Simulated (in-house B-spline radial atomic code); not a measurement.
**Pu³⁴⁺: excited configurations in jj coupling**

Wanted: excitation energies of Pu³⁴⁺ as differences of total energies (ΔSCF).

Program: in-house B-spline radial atomic code version 1. Level of theory: Dirac-Hartree-Fock, average of configuration, Fermi nucleus, basis-set limit. These are calculated values, not measurements, unless marked.

### 1 The system

```
element       : plutonium (Z = 94)
charge        : +34
electrons     : 60
configuration : 1s2 2s2 2p6 3s2 3p6 3d10 4s2 4p6 4d10 4f14
Hamiltonian   : Dirac-Coulomb
nucleus       : Fermi, rms radius 5.895 fm
```

The run's settings:

```ini
Z = 94
electrons = 60.0
configuration = 1s2 2s2 2p6 3s2 3p6 3d10 4s2 4p6 4d10 4f14
hamiltonian = dirac
method = hf
spin_polarised = False
nucleus = fermi
rms_radius = 5.8948
mass_number = 244
atomic_mass = 244.064204401
speed_of_light = 137.035999084
```

This reference run was done before. Its total energy is -29102.717419 hartree, and its levels are (the highest eight at most):

| orbital | occupation | energy (eV) | <r> (bohr) |
| --- | --- | --- | --- |
| 3d5/2 | 6 | -4867.65 | 0.1365 |
| 4s1/2 | 2 | -2589.46 | 0.3065 |
| 4p1/2 | 2 | -2416.05 | 0.3040 |
| 4p3/2 | 4 | -2142.02 | 0.3372 |
| 4d3/2 | 4 | -1865.77 | 0.3310 |
| 4d5/2 | 6 | -1814.51 | 0.3409 |
| 4f5/2 | 6 | -1452.89 | 0.3224 |
| 4f7/2 | 8 | -1439.13 | 0.3271 |

### 2 Run with 1s2 2s2 2p6 3s2 3p6 3d10 4s2 4p6 4d-3 4d+6 4f14 6g+1

In configurations, a minus sign after the shell means j = l − 1/2 and a plus sign j = l + 1/2; the count of electrons follows.

The settings differ from step 1 so:

```diff
@@ -2,3 +2,3 @@
 electrons = 60.0
-configuration = 1s2 2s2 2p6 3s2 3p6 3d10 4s2 4p6 4d10 4f14
+configuration = 1s2 2s2 2p6 3s2 3p6 3d10 4s2 4p6 4d-3 4d+6 4f14 6g+1
 hamiltonian = dirac
```

The program writes no log. Results of the run, from its result record (rounded, main fields):

```text
{
  "status": "converged",
  "iterations": 9,
  "energy [hartree]": {"total": -29052.0716464, "kinetic": 36012.4693684, "nuclear": -72867.4229038, "coulomb": 8243.2165329, "exact_exchange": -440.33464389},
  "breit [hartree]": {"gaunt": 44.83511, "retardation": -4.690278, "frequency_dependence": -1.109142},
  "qed [hartree]": {"self_energy": 37.10962, "uehling": -9.562535, "wichmann_kroll": 0.5219091},
  "total_with_corrections [hartree]": -28984.9298433,
  "orbitals [hartree, bohr; first row names the columns]": [
    ["name", "occ", "eps", "<r>"],
    ["1s1/2", 2.0, -4550.9146, 0.013226],
    ["2s1/2", 2.0, -897.36094, 0.054648],
    ["2p1/2", 2.0, -866.63889, 0.044166],
    ["2p3/2", 4.0, -709.72326, 0.05462],
    ["3s1/2", 2.0, -260.60982, 0.14206],
    ["3p1/2", 2.0, -246.68071, 0.13336],
    ["3p3/2", 4.0, -209.78891, 0.15193],
    ["3d3/2", 4.0, -187.98718, 0.13112],
    ["3d5/2", 6.0, -180.69872, 0.13643],
    ["4s1/2", 2.0, -96.501726, 0.30562],
    ["4p1/2", 2.0, -89.96821, 0.30305],
    ["4p3/2", 4.0, -80.01776, 0.33582],
    ["4d3/2", 3.0, -69.88637, 0.32913],
    ["4d5/2", 6.0, -68.014323, 0.33899],
    ["4f5/2", 6.0, -54.642122, 0.31963],
    ["4f7/2", 8.0, -54.27546, 0.32425],
    ["6g9/2", 1.0, -17.777678, 1.1718]
  ],
  "sum_r [bohr^k]": {"-1": 775.3627, "1": 14.20979, "2": 5.764651},
  "energy_minus_base [hartree]": 50.645773,
  "energy_minus_base_with_corrections [hartree]": 50.5687357
}
```

Run time: 0.97 s. Hardware: 1 thread, shared host.

energy_minus_base is the energy less that of the reference run.

### 3 Configuration 1s2 2s2 2p6 3s2 3p6 3d10 4s2 4p6 4d-3 4d+6 4f14 8d+1

The settings differ from step 2 so:

```diff
@@ -2,3 +2,3 @@
 electrons = 60.0
-configuration = 1s2 2s2 2p6 3s2 3p6 3d10 4s2 4p6 4d-3 4d+6 4f14 6g+1
+configuration = 1s2 2s2 2p6 3s2 3p6 3d10 4s2 4p6 4d-3 4d+6 4f14 8d+1
 hamiltonian = dirac
```

Result record:

```text
{
  "status": "converged",
  "iterations": 9,
  "energy [hartree]": {"total": -29046.0809433, "kinetic": 36006.5596834, "nuclear": -72830.6804752, "coulomb": 8218.22628451, "exact_exchange": -440.186436021},
  "breit [hartree]": {"gaunt": 44.83918, "retardation": -4.690786, "frequency_dependence": -1.109199},
  "qed [hartree]": {"self_energy": 37.1097, "uehling": -9.562497, "wichmann_kroll": 0.521907},
  "total_with_corrections [hartree]": -28978.935522,
  "orbitals [hartree, bohr; first row names the columns]": [
    ["name", "occ", "eps", "<r>"],
    ["1s1/2", 2.0, -4551.3049, 0.013226],
    ["2s1/2", 2.0, -897.75731, 0.054648],
    ["2p1/2", 2.0, -867.03196, 0.044166],
    ["2p3/2", 4.0, -710.12089, 0.054621],
    ["3s1/2", 2.0, -261.02944, 0.14206],
    ["3p1/2", 2.0, -247.09789, 0.13337],
    ["3p3/2", 4.0, -210.21104, 0.15194],
    ["3d3/2", 4.0, -188.40299, 0.13113],
    ["3d5/2", 6.0, -181.11795, 0.13644],
    ["4s1/2", 2.0, -96.938281, 0.30559],
    ["4p1/2", 2.0, -90.40541, 0.30303],
    ["4p3/2", 4.0, -80.449448, 0.33575],
    ["4d3/2", 3.0, -70.321049, 0.32906],
    ["4d5/2", 6.0, -68.443001, 0.33887],
    ["4f5/2", 6.0, -55.077548, 0.31951],
    ["4f7/2", 8.0, -54.699134, 0.32408],
    ["8d5/2", 1.0, -11.786114, 2.1515]
  ],
  "sum_r [bohr^k]": {"-1": 774.9718, "1": 15.18619, "2": 9.375873},
  "energy_minus_base [hartree]": 56.6364761,
  "energy_minus_base_with_corrections [hartree]": 56.5630571
}
```

Run time: 0.93 s. Hardware: 1 thread, shared host.

### 4 Run with 1s2 2s2 2p6 3s2 3p6 3d10 4s2 4p6 4d10 4f-5 4f+8 7d-1

The settings differ from step 3 so:

```diff
@@ -2,3 +2,3 @@
 electrons = 60.0
-configuration = 1s2 2s2 2p6 3s2 3p6 3d10 4s2 4p6 4d-3 4d+6 4f14 8d+1
+configuration = 1s2 2s2 2p6 3s2 3p6 3d10 4s2 4p6 4d10 4f-5 4f+8 7d-1
 hamiltonian = dirac
```

Result record:

```text
{
  "status": "converged",
  "iterations": 9,
  "energy [hartree]": {"total": -29065.5831273, "kinetic": 36030.3984589, "nuclear": -72886.7893909, "coulomb": 8231.99965628, "exact_exchange": -441.191851602},
  "breit [hartree]": {"gaunt": 44.91115, "retardation": -4.700533, "frequency_dependence": -1.108688},
  "qed [hartree]": {"self_energy": 37.10827, "uehling": -9.561962, "wichmann_kroll": 0.5218786},
  "total_with_corrections [hartree]": -28998.3758784,
  "orbitals [hartree, bohr; first row names the columns]": [
    ["name", "occ", "eps", "<r>"],
    ["1s1/2", 2.0, -4550.6998, 0.013226],
    ["2s1/2", 2.0, -897.27875, 0.054655],
    ["2p1/2", 2.0, -866.55375, 0.044174],
    ["2p3/2", 4.0, -709.62474, 0.054631],
    ["3s1/2", 2.0, -260.8463, 0.1421],
    ["3p1/2", 2.0, -246.87981, 0.1334],
    ["3p3/2", 4.0, -210.0412, 0.15199],
    ["3d3/2", 4.0, -188.19174, 0.13097],
    ["3d5/2", 6.0, -180.91758, 0.13651],
    ["4s1/2", 2.0, -96.831543, 0.30554],
    ["4p1/2", 2.0, -90.412156, 0.30299],
    ["4p3/2", 4.0, -80.309674, 0.33567],
    ["4d3/2", 4.0, -70.058789, 0.32924],
    ["4d5/2", 6.0, -68.273719, 0.33882],
    ["4f5/2", 5.0, -55.029222, 0.31938],
    ["4f7/2", 8.0, -54.559198, 0.32381],
    ["7d3/2", 1.0, -16.099041, 1.5567]
  ],
  "sum_r [bohr^k]": {"-1": 775.5687, "1": 14.59818, "2": 6.916401},
  "energy_minus_base [hartree]": 37.1342921,
  "energy_minus_base_with_corrections [hartree]": 37.1227006
}
```

Wall time 0.89 s (1 thread, shared host).

### 5 1s2 2s2 2p6 3s2 3p6 3d10 4s2 4p6 4d10 4f-5 4f+8 5p-1

The settings differ from step 4 so:

```diff
@@ -2,3 +2,3 @@
 electrons = 60.0
-configuration = 1s2 2s2 2p6 3s2 3p6 3d10 4s2 4p6 4d10 4f-5 4f+8 7d-1
+configuration = 1s2 2s2 2p6 3s2 3p6 3d10 4s2 4p6 4d10 4f-5 4f+8 5p-1
 hamiltonian = dirac
```

Result record:

```text
{
  "status": "converged",
  "iterations": 9,
  "energy [hartree]": {"total": -29092.9080986, "kinetic": 36068.2255834, "nuclear": -73010.4696533, "coulomb": 8291.12522685, "exact_exchange": -441.789255535},
  "breit [hartree]": {"gaunt": 44.97962, "retardation": -4.70804, "frequency_dependence": -1.10691},
  "qed [hartree]": {"self_energy": 37.11514, "uehling": -9.564051, "wichmann_kroll": 0.5220189},
  "total_with_corrections [hartree]": -29025.6332162,
  "orbitals [hartree, bohr; first row names the columns]": [
    ["name", "occ", "eps", "<r>"],
    ["1s1/2", 2.0, -4549.4497, 0.013226],
    ["2s1/2", 2.0, -896.16633, 0.054658],
    ["2p1/2", 2.0, -865.44207, 0.044175],
    ["2p3/2", 4.0, -708.5111, 0.054634],
    ["3s1/2", 2.0, -259.81959, 0.14212],
    ["3p1/2", 2.0, -245.87317, 0.1334],
    ["3p3/2", 4.0, -209.01602, 0.15201],
    ["3d3/2", 4.0, -187.15737, 0.131],
    ["3d5/2", 6.0, -179.88395, 0.13653],
    ["4s1/2", 2.0, -95.899156, 0.30575],
    ["4p1/2", 2.0, -89.519175, 0.30312],
    ["4p3/2", 4.0, -79.387703, 0.33608],
    ["4d3/2", 4.0, -69.142111, 0.32988],
    ["4d5/2", 6.0, -67.351246, 0.33936],
    ["4f5/2", 5.0, -54.102027, 0.32022],
    ["4f7/2", 8.0, -53.627066, 0.32457],
    ["5p1/2", 1.0, -43.438666, 0.5914]
  ],
  "sum_r [bohr^k]": {"-1": 776.8844, "1": 13.65178, "2": 4.608789},
  "energy_minus_base [hartree]": 9.80932078,
  "energy_minus_base_with_corrections [hartree]": 9.86536281
}
```

Run time: 0.79 s. Hardware: 1 thread, shared host.

### 6 1s2 2s2 2p6 3s2 3p6 3d10 4s2 4p6 4d10 4f-5 4f+8 7s1

The settings differ from step 5 so:

```diff
@@ -2,3 +2,3 @@
 electrons = 60.0
-configuration = 1s2 2s2 2p6 3s2 3p6 3d10 4s2 4p6 4d10 4f-5 4f+8 5p-1
+configuration = 1s2 2s2 2p6 3s2 3p6 3d10 4s2 4p6 4d10 4f-5 4f+8 7s1
 hamiltonian = dirac
```

Result record:

```text
{
  "status": "converged",
  "iterations": 9,
  "energy [hartree]": {"total": -29068.4687208, "kinetic": 36036.0322354, "nuclear": -72899.3852143, "coulomb": 8236.10884347, "exact_exchange": -441.224585451},
  "breit [hartree]": {"gaunt": 44.91519, "retardation": -4.700855, "frequency_dependence": -1.108538},
  "qed [hartree]": {"self_energy": 37.12134, "uehling": -9.565368, "wichmann_kroll": 0.5220533},
  "total_with_corrections [hartree]": -29001.24775,
  "orbitals [hartree, bohr; first row names the columns]": [
    ["name", "occ", "eps", "<r>"],
    ["1s1/2", 2.0, -4550.6146, 0.013226],
    ["2s1/2", 2.0, -897.21673, 0.054655],
    ["2p1/2", 2.0, -866.48172, 0.044174],
    ["2p3/2", 4.0, -709.56013, 0.054631],
    ["3s1/2", 2.0, -260.78394, 0.14209],
    ["3p1/2", 2.0, -246.81187, 0.1334],
    ["3p3/2", 4.0, -209.97398, 0.15199],
    ["3d3/2", 4.0, -188.12032, 0.13098],
    ["3d5/2", 6.0, -180.85118, 0.13651],
    ["4s1/2", 2.0, -96.768969, 0.30551],
    ["4p1/2", 2.0, -90.341406, 0.30299],
    ["4p3/2", 4.0, -80.241783, 0.33568],
    ["4d3/2", 4.0, -69.983902, 0.32928],
    ["4d5/2", 6.0, -68.205024, 0.33882],
    ["4f5/2", 5.0, -54.957367, 0.31939],
    ["4f7/2", 8.0, -54.489595, 0.32381],
    ["7s1/2", 1.0, -18.984685, 1.3909]
  ],
  "sum_r [bohr^k]": {"-1": 775.7027, "1": 14.43259, "2": 6.354749},
  "energy_minus_base [hartree]": 34.2486985,
  "energy_minus_base_with_corrections [hartree]": 34.250829
}
```

Run time: 0.89 s. Hardware: 1 thread, shared host.

### 7 Energies above the reference

| net move | configuration | energy above the reference (eV) | with Breit, QED, recoil (eV) | largest <r> (bohr) |
| --- | --- | --- | --- | --- |
| 4f5/2 → 5p1/2 | 1s2 2s2 2p6 3s2 3p6 3d10 4s2 4p6 4d10 4f-5 4f+8 5p-1 | 266.93 | 268.45 | 0.591 |
| 4f5/2 → 7s | 1s2 2s2 2p6 3s2 3p6 3d10 4s2 4p6 4d10 4f-5 4f+8 7s1 | 931.95 | 932.01 | 1.39 |
| 4f5/2 → 7d3/2 | 1s2 2s2 2p6 3s2 3p6 3d10 4s2 4p6 4d10 4f-5 4f+8 7d-1 | 1010.48 | 1010.16 | 1.56 |
| 4d3/2 → 6g9/2 | 1s2 2s2 2p6 3s2 3p6 3d10 4s2 4p6 4d-3 4d+6 4f14 6g+1 | 1378.14 | 1376.05 | 1.17 |
| 4d3/2 → 8d5/2 | 1s2 2s2 2p6 3s2 3p6 3d10 4s2 4p6 4d-3 4d+6 4f14 8d+1 | 1541.16 | 1539.16 | 2.15 |

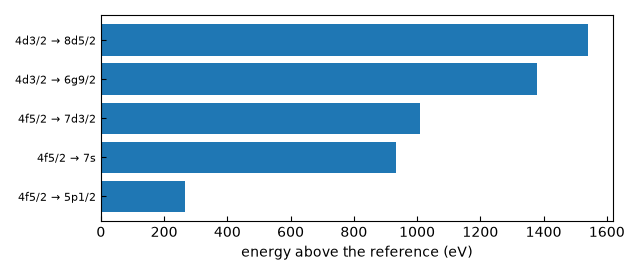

Energy of each configuration above the reference.

**Reading.** The lowest of them is 4f5/2 → 5p1/2 at 266.93 eV and the highest 4d3/2 → 8d5/2 at 1541.16 eV. 1 of them lies more than 2 % above the ionisation threshold that Koopmans' theorem gives (1439.13 eV), where such states can decay by emitting an electron. These are averages over configurations, without correlation, not spectroscopic levels.
